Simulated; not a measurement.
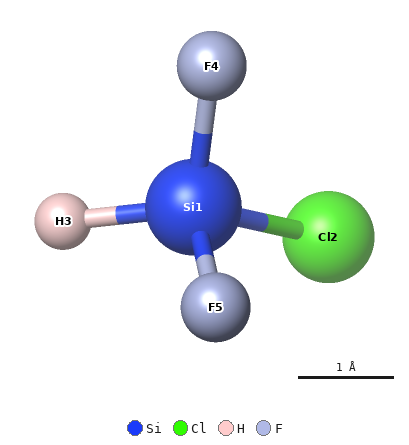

*The input geometry (ball-and-stick view, seen at a tilt; atoms are numbered from 1 in the order of the input).*

SiHClF2: nudged elastic band

The run: nudged elastic band of SiHClF2. Method and program: RKS PBE/def2-SVP.

One setting was made poor on purpose. It belongs to a series of runs on one base structure; here: band between the two ends. Figures and captions count atoms from 1; the log counts them from 0 in places.

The input
```yaml
crystal:
  periodic: [false, false, false]
  atoms:
    - { symbol: Si, position_ang: [0.316586, 0.0, 0.106818] }
    - { symbol: Cl, position_ang: [0.642906, 0.0, 2.127697] }
    - { symbol: H, position_ang: [1.587334, 0.0, -0.657394] }
    - { symbol: F, position_ang: [-0.558713, 1.305681, -0.282861] }
    - { symbol: F, position_ang: [-0.558713, -1.305681, -0.282861] }
basis:
  gaussian: { orbitals: def2-SVP }
hamiltonian:
  xc: pbe
neb:
  order_check: false
  images: 7
  f_tol: 0.05
  max_iterations: 10
  final_atoms:
    - { symbol: Si, position_ang: [-0.32620526, 0.00015324, -0.85719909] }
    - { symbol: Cl, position_ang: [1.5716003, 0.00019439, 1.6050584] }
    - { symbol: H, position_ang: [2.57638672, -0.00028839, 0.78226319] }
    - { symbol: F, position_ang: [-1.19628706, 1.26646136, -0.25911808] }
    - { symbol: F, position_ang: [-1.19609469, -1.26652061, -0.25960542] }
  initial_path:
    images:
      - { positions_ang: [[0.316586, 0.0, 0.106818], [0.642906, 0.0, 2.127697], [1.587334, 0.0, -0.657394], [-0.558713, 1.305681, -0.282861], [-0.558713, -1.305681, -0.282861]] }
      - { positions_ang: [[0.23747741, 0.0, 0.08005991], [0.79967656, 0.0, 2.08410716], [1.60449123, 0.0, -0.46333891], [-0.6061226, 1.30361075, -0.34471458], [-0.6061226, -1.30361075, -0.34471458]] }
      - { positions_ang: [[0.15836882, 0.0, 0.05330183], [0.95644713, 0.0, 2.04051733], [1.62164846, 0.0, -0.26928383], [-0.6535322, 1.3015405, -0.40656816], [-0.6535322, -1.3015405, -0.40656816]] }
      - { positions_ang: [[0.07926023, 0.0, 0.02654374], [1.11321769, 0.0, 1.99692749], [1.63880569, 0.0, -0.07522874], [-0.70094181, 1.29947025, -0.46842175], [-0.70094181, -1.29947025, -0.46842175]] }
      - { positions_ang: [[0.00015164, 0.0, -0.00021435], [1.26998826, 0.0, 1.95333766], [1.65596291, 0.0, 0.11882634], [-0.74835141, 1.2974, -0.53027533], [-0.74835141, -1.2974, -0.53027533]] }
      - { positions_ang: [[-0.08143758, 3.831e-05, -0.21446053], [1.34539127, 4.86e-05, 1.86626784], [1.88606886, -7.21e-05, 0.28468555], [-0.86033532, 1.28966534, -0.46248601], [-0.86028723, -1.28968015, -0.46260785]] }
      - { positions_ang: [[-0.16302681, 7.662e-05, -0.42870672], [1.42079428, 9.72e-05, 1.77919803], [2.11617482, -0.00014419, 0.45054477], [-0.97231923, 1.28193068, -0.3946967], [-0.97222305, -1.2819603, -0.39494038]] }
      - { positions_ang: [[-0.24461604, 0.00011493, -0.6429529], [1.49619729, 0.00014579, 1.69212821], [2.34628077, -0.00021629, 0.61640398], [-1.08430315, 1.27419602, -0.32690739], [-1.08415887, -1.27424046, -0.3272729]] }
      - { positions_ang: [[-0.32620526, 0.00015324, -0.85719909], [1.5716003, 0.00019439, 1.6050584], [2.57638672, -0.00028839, 0.78226319], [-1.19628706, 1.26646136, -0.25911808], [-1.19609469, -1.26652061, -0.25960542]] }
```

Run on 1 thread of AMD EPYC (Zen 3), 192 GiB of memory available, shared host.

Launched with:
```bash
dft run input.yaml --threads 1 --pin off --max-ram 2048MiB --backend cpu --events-out ev --progress --plain --runs-dir out
```

The program's output
```
Engine: dft, x86_64-unknown-linux-gnu
Functional definition: PBE
  parameter kappa = 0.804
  parameter beta = 0.06672455060314922
  exchange = pbe_x(kappa = kappa, mu = beta*pi^2/3)
  correlation = pbe_c(beta = beta)
745 factors; their error is unknown
mean field evaluation 1: about -25827.0394 eV, gradient 4.2e1 eV
mean field evaluation 2: about -25818.2203 eV, gradient 8.7e1 eV
mean field evaluation 4: about -25829.7314 eV, gradient 1.6e0 eV
mean field evaluation 8: about -25829.7427 eV, gradient 2.3e-2 eV
mean field evaluation 16: about -25829.6833 eV, gradient 4.8e-5 eV
mean field -25829.68329462 eV, -949.2233530893 hartree, gradient 2.2e-5 eV, S^2 0.000000; 0 other end points of the search recorded, 0 dependent functions left out
the calculation of the forces begins
reference -25829.68331958 eV, -949.2233540064 hartree; 25, 25 occupied and 44, 44 virtual orbitals, 745 factors
745 factors; their error is unknown
mean field evaluation 32: about -25827.4910 eV, gradient 1.3e-4 eV
mean field -25827.49101958 eV, -949.1427884674 hartree, gradient 2.7e-5 eV, S^2 0.000000; 0 other end points of the search recorded, 0 dependent functions left out
[... from here on the field's lines of each further geometry are left out, up to the last ...]
NEB iter   1: max|band force component| = 7.609e0 eV/Å  barrier→ = 4.1596 eV  barrier← = 1.9673 eV  Δτ_max = 0.1904 Å  (233 SCF iters)
NEB iter   2: max|band force component| = 4.613e0 eV/Å  barrier→ = 3.2103 eV  barrier← = 1.0180 eV  Δτ_max = 0.1972 Å  (211 SCF iters)
NEB iter   3: max|band force component| = 4.364e0 eV/Å  barrier→ = 2.9971 eV  barrier← = 0.8048 eV  Δτ_max = 0.1038 Å  (214 SCF iters)
NEB iter   4: max|band force component| = 1.211e0 eV/Å  barrier→ = 2.7331 eV  barrier← = 0.5409 eV  Δτ_max = 0.1914 Å  (202 SCF iters)
NEB iter   5: max|band force component| = 1.962e0 eV/Å  barrier→ = 2.7309 eV  barrier← = 0.5387 eV  Δτ_max = 0.1000 Å  (210 SCF iters)
NEB iter   6: max|band force component| = 6.669e-1 eV/Å  barrier→ = 2.7039 eV  barrier← = 0.5116 eV  Δτ_max = 0.0544 Å  (191 SCF iters)
NEB iter   7: max|band force component| = 5.805e-1 eV/Å  barrier→ = 2.7032 eV  barrier← = 0.5109 eV  CI = image 4  Δτ_max = 0.0742 Å  (191 SCF iters)
NEB iter   8: max|band force component| = 2.622e-1 eV/Å  barrier→ = 2.7266 eV  barrier← = 0.5343 eV  CI = image 4  Δτ_max = 0.0133 Å  (188 SCF iters)
NEB iter   9: max|band force component| = 1.117e-1 eV/Å  barrier→ = 2.7239 eV  barrier← = 0.5317 eV  CI = image 4  Δτ_max = 0.0103 Å  (178 SCF iters)
the calculation of the forces begins
reference -25827.46370376 eV, -949.1417846296 hartree; 25, 25 occupied and 44, 44 virtual orbitals, 745 factors
745 factors; their error is unknown
mean field -25826.96026991 eV, -949.1232837766 hartree, gradient 2.5e-5 eV, S^2 0.000000; 1 other end points of the search recorded, 0 dependent functions left out
the calculation of the forces begins
reference -25826.96029595 eV, -949.1232847336 hartree; 25, 25 occupied and 44, 44 virtual orbitals, 745 factors
NEB iter  10: max|band force component| = 4.460e-2 eV/Å  barrier→ = 2.7230 eV  barrier← = 0.5307 eV  CI = image 4  Δτ_max = 0.0000 Å  (357 SCF iters)
```

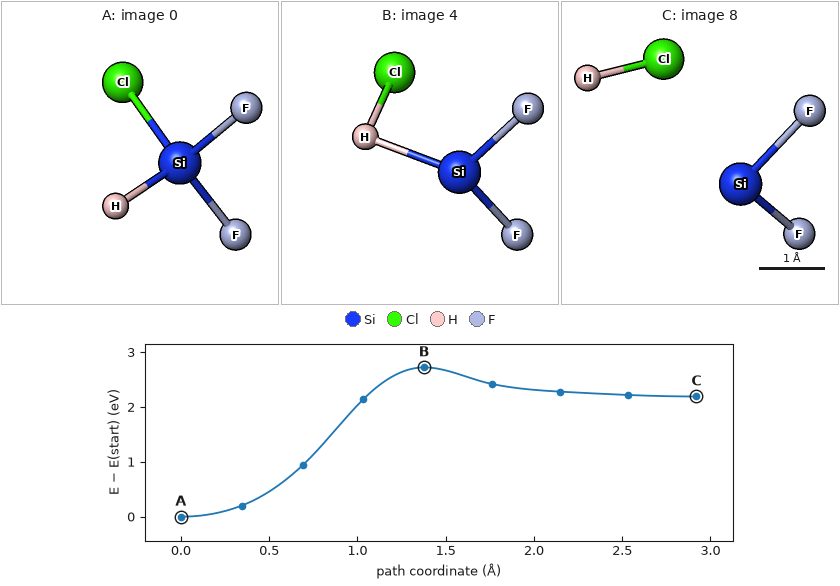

*Images of the last band (counted from 0; ball-and-stick, seen at a tilt) above the energy along the path; the line is a cubic interpolation that uses the forces.*

The highest image is number 4, 2.723 eV above the start and 0.531 eV above the end (the climbing image); the end lies 2.192 eV above the start. The path is 2.92 Å long. The band converged in 10 iterations.

```
Total energy: -25826.96029595 eV, -949.1232847336 hartree
Atom 0 at     0.183200    -0.000000    -0.436103 Å, force     0.036607     0.000020    -0.022104 eV/Å
Atom 1 at     1.195870    -0.000005     1.848469 Å, force     0.018164     0.000001     0.044497 eV/Å
Atom 2 at     1.647509     0.000004     0.293721 Å, force    -0.033005    -0.000008    -0.021081 eV/Å
Atom 3 at    -0.798588     1.298021    -0.347339 Å, force    -0.010882    -0.018902    -0.000657 eV/Å
Atom 4 at    -0.798592    -1.298019    -0.347349 Å, force    -0.010884     0.018889    -0.000654 eV/Å
Dipole moment:     0.199971    -0.000000    -0.268482 e Å
this run last wrote the band of iteration 10 to [file]
```

The last band as extended XYZ (Å, eV, eV/Å)
```
5
Properties=species:S:1:pos:R:3:forces:R:3 image=0 energy=-25829.68329
Si    0.3166    0.0000    0.1068    0.0022   0.0000  -0.0006
Cl    0.6429    0.0000    2.1277   -0.0004   0.0000   0.0016
H     1.5873    0.0000   -0.6574    0.0001   0.0000  -0.0007
F    -0.5587    1.3057   -0.2829   -0.0010   0.0004  -0.0001
F    -0.5587   -1.3057   -0.2829   -0.0010  -0.0004  -0.0001
5
Properties=species:S:1:pos:R:3:forces:R:3 image=1 energy=-25829.48102
Si    0.2676    0.0000    0.0696    0.1439   0.0001   0.3722
Cl    0.8067    0.0000    2.0479   -0.5457   0.0000   0.3658
H     1.6548    0.0000   -0.4281   -0.1356   0.0000  -0.9137
F    -0.6498    1.2752   -0.3390    0.2687  -0.0053   0.0879
F    -0.6498   -1.2752   -0.3390    0.2687   0.0053   0.0879
5
Properties=species:S:1:pos:R:3:forces:R:3 image=2 energy=-25828.74638
Si    0.2302    0.0000   -0.0319    0.2060   0.0000   1.6714
Cl    0.9480    0.0000    1.9508   -1.1740   0.0000   0.5841
H     1.6926    0.0000   -0.1735    0.0764   0.0000  -2.1552
F    -0.7207    1.2767   -0.3670    0.4458  -0.1277  -0.0501
F    -0.7207   -1.2767   -0.3670    0.4458   0.1277  -0.0501
5
Properties=species:S:1:pos:R:3:forces:R:3 image=3 energy=-25827.53925
Si    0.2100    0.0000   -0.2178    0.2380   0.0000   2.0364
Cl    1.0704    0.0000    1.8892   -1.1532   0.0000   0.3780
H     1.6835    0.0000    0.0724    0.3428   0.0000  -2.0811
F    -0.7672    1.2906   -0.3661    0.2862  -0.0732  -0.1667
F    -0.7672   -1.2906   -0.3662    0.2862   0.0732  -0.1667
5
Properties=species:S:1:pos:R:3:forces:R:3 image=4 energy=-25826.96027
Si    0.1832    0.0000   -0.4361    0.0366   0.0000  -0.0221
Cl    1.1959    0.0000    1.8485    0.0182   0.0000   0.0445
H     1.6475    0.0000    0.2937   -0.0330   0.0000  -0.0211
F    -0.7986    1.2980   -0.3473   -0.0109  -0.0189  -0.0007
F    -0.7986   -1.2980   -0.3473   -0.0109   0.0189  -0.0007
5
Properties=species:S:1:pos:R:3:forces:R:3 image=5 energy=-25827.26442
Si    0.0732    0.0000   -0.6652   -0.1335   0.0000  -0.4377
Cl    1.4019    0.0000    1.8094    0.2879   0.0000  -0.0410
H     1.7029    0.0000    0.4798    0.0907   0.0000   0.4798
F    -0.8743    1.2876   -0.3063   -0.1225  -0.0101  -0.0005
F    -0.8743   -1.2876   -0.3064   -0.1225   0.0101  -0.0005
5
Properties=species:S:1:pos:R:3:forces:R:3 image=6 energy=-25827.40304
Si   -0.0778    0.0000   -0.7762   -0.0760   0.0000  -0.0258
Cl    1.5551   -0.0001    1.8196    0.0572   0.0000  -0.0178
H     1.9562    0.0000    0.5729    0.1124   0.0000   0.1099
F    -1.0021    1.2731   -0.3024   -0.0468   0.0016  -0.0332
F    -1.0020   -1.2731   -0.3025   -0.0468  -0.0016  -0.0332
5
Properties=species:S:1:pos:R:3:forces:R:3 image=7 energy=-25827.46367
Si   -0.2011    0.0001   -0.8006   -0.0330   0.0000  -0.0123
Cl    1.5627   -0.0001    1.7235   -0.0124   0.0000  -0.0218
H     2.2852    0.0000    0.6440    0.1087   0.0000   0.0477
F    -1.1087    1.2703   -0.2776   -0.0317  -0.0009  -0.0068
F    -1.1087   -1.2703   -0.2778   -0.0317   0.0009  -0.0068
5
Properties=species:S:1:pos:R:3:forces:R:3 image=8 energy=-25827.49102
Si   -0.3262    0.0002   -0.8572    0.0027   0.0000   0.0021
Cl    1.5716    0.0002    1.6051   -0.0085   0.0000   0.0015
H     2.5764   -0.0003    0.7823    0.0041   0.0000  -0.0051
F    -1.1963    1.2665   -0.2591    0.0008  -0.0043   0.0007
F    -1.1961   -1.2665   -0.2596    0.0009   0.0043   0.0008
```

Results in brief

| quantity | value |
| --- | --- |
| outcome | converged |
| highest image above the start | 2.723 eV |
| highest image above the end | 0.531 eV |
| wall time | 95 s |
| peak memory | 0.13 GiB |

Notes

A deliberately poor setting: few iterations. Whether the highest image is a saddle point, and of what order, was not checked.
